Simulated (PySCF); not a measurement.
# Run report: C5H8GaN, NMR shielding calculation

System: C5H8GaN.
Method: GIAO wB97X/pcSseg-1 NMR shielding, non-relativistic, gas phase (PySCF 2.14.0).

The geometry comes from this level: GFN2-xTB. It belongs to a series of runs on one base structure; here: wB97X/pcSseg-1; aux def2-qzvpp-jkfit. Figures and captions count atoms from 1; the log counts them from 0 in places.

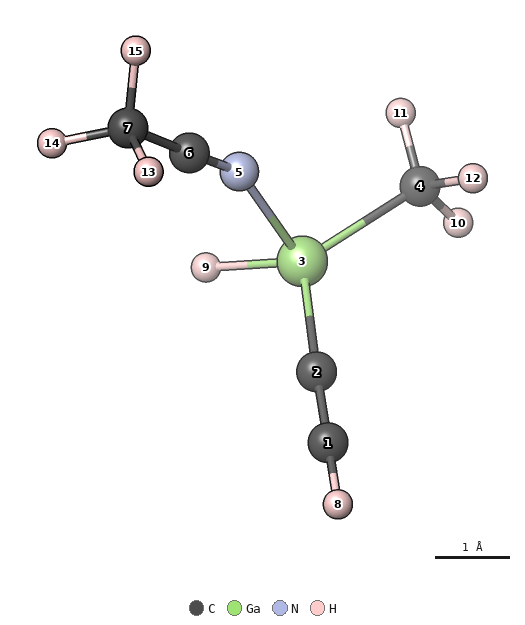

**Figure 1.** The structure (ball-and-stick view, seen at a tilt; atoms are numbered from 1 in the order of the input). Sticks mark near contacts. Bond lengths as drawn: C–C 1.21 to 1.42 Å, C–Ga 1.96 to 2.01 Å, C–H 1.06 to 1.10 Å, C–N 1.15 Å, Ga–H 1.56 Å and Ga–N 2.08 Å.

## Input file
```
{"job": {"kind": "nmr", "xc": "wB97X", "basis": "pcSseg-1", "pop": false, "scf": {"aux": "def2-qzvpp-jkfit"}}, "charge": 0, "multiplicity": 1}
C     -0.796214     2.992246     0.205705
C     -0.953805     1.867835    -0.209074
Ga    -1.332245     0.071640    -0.909302
C     -2.573435    -1.161490     0.073428
N      0.561177    -0.644853    -0.446504
C      1.703665    -0.600732    -0.356243
C      3.122921    -0.568479    -0.233556
H     -0.651189     3.972478     0.570962
H     -1.075509    -0.026672    -2.442133
H     -3.626701    -0.949291    -0.138037
H     -2.398382    -2.210440    -0.189508
H     -2.439960    -1.064048     1.156886
H      3.404990     0.242335     0.438247
H      3.566471    -0.396173    -1.214178
H      3.483802    -1.516366     0.165740
```

The first line tells a small driver script what to run in PySCF; the rest is the geometry in Å.

Launch command:
```bash
OMP_NUM_THREADS=1 python <driver script> task.json out
```

## What the program printed
```
final grid: 123304 points
cycle   1  E = -2174.5026953912  dE =  1.673e-01  |g| = 1.011e+00  |ddm| = 3.559e+00
cycle   2  E = -2174.4878108048  dE =  1.488e-02  |g| = 1.079e+00  |ddm| = 1.177e+00
cycle   3  E = -2174.6288930117  dE = -1.411e-01  |g| = 1.531e-01  |ddm| = 6.208e-01
cycle   4  E = -2174.6329730152  dE = -4.080e-03  |g| = 7.965e-02  |ddm| = 1.194e-01
cycle   5  E = -2174.6340507437  dE = -1.078e-03  |g| = 1.222e-02  |ddm| = 6.493e-02
cycle   6  E = -2174.6340845342  dE = -3.379e-05  |g| = 3.329e-03  |ddm| = 1.940e-02
cycle   7  E = -2174.6340882990  dE = -3.765e-06  |g| = 9.606e-04  |ddm| = 6.964e-03
cycle   8  E = -2174.6340885460  dE = -2.470e-07  |g| = 4.930e-04  |ddm| = 1.122e-03
cycle   9  E = -2174.6340886240  dE = -7.799e-08  |g| = 1.350e-04  |ddm| = 6.728e-04
cycle  10  E = -2174.6340886326  dE = -8.596e-09  |g| = 5.121e-05  |ddm| = 1.827e-04
cycle  11  E = -2174.6340886349  dE = -2.328e-09  |g| = 1.542e-05  |ddm| = 1.050e-04
cycle  12  E = -2174.6340886352  dE = -3.570e-10  |g| = 6.731e-06  |ddm| = 4.495e-05
converged SCF energy = -2174.6340886352

GIAO shielding tensors (ppm)
atom      isotropic    diamagn.    paramagn.     s11        s22        s33       span
  0 C       88.541     263.146    -174.605      3.370      4.832    257.422    254.053
  1 C       86.407     264.477    -178.070    -18.426    -15.044    292.690    311.116
  2 Ga    1499.117    2636.629   -1137.511   1406.550   1429.574   1661.227    254.677
  3 C      198.368     250.923     -52.555    193.852    197.467    203.786      9.933
  4 N       20.348     340.256    -319.908   -133.829   -130.792    325.665    459.494
  5 C       59.828     272.384    -212.556    -51.605    -47.418    278.507    330.111
  6 C      188.648     249.693     -61.044    180.876    181.776    203.293     22.416
  7 H       30.246      33.975      -3.729     24.814     24.916     41.006     16.192
  8 H       27.383      28.555      -1.172     21.330     22.881     37.938     16.608
  9 H       31.943      27.708       4.235     27.020     28.308     40.500     13.480
 10 H       32.054      30.120       1.934     27.079     29.121     39.961     12.882
 11 H       31.815      31.550       0.266     26.882     29.502     39.062     12.180
 12 H       29.495      29.183       0.312     24.364     27.854     36.268     11.904
 13 H       29.555      26.831       2.724     24.562     27.438     36.664     12.102
 14 H       29.633      26.735       2.898     24.559     27.234     37.106     12.547
```

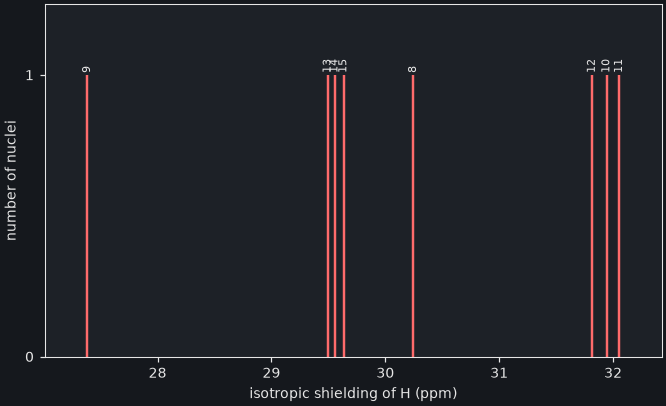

**Figure 2.** Isotropic shieldings of the hydrogen nuclei in this fixed geometry, labelled by atom number; shielding grows to the right, so chemical shift grows to the left. The least shielded is H9 (27.4 ppm), the most shielded H11 (32.1 ppm).

## Summary

- outcome: converged
- total energy: −2174.634089 hartree
- HOMO: −9.17 eV
- LUMO: 1.60 eV
- dipole moment: 7.33 D
- isotropic shielding, C: 59.8 to 198.4 ppm
- isotropic shielding, Ga: 1499.1 ppm
- isotropic shielding, N: 20.3 ppm
- isotropic shielding, H: 27.4 to 32.1 ppm
- hardware: 1 CPU thread, shared host
- wall time: 30 s
- peak memory: 0.91 GiB

Settings chosen away from the usual ones: wB97X/pcSseg-1; aux def2-qzvpp-jkfit. Spin–orbit coupling is left out, which matters for the heavy atoms.

Hardware used: one thread of Arm Neoverse V1. The machine was shared with other jobs.
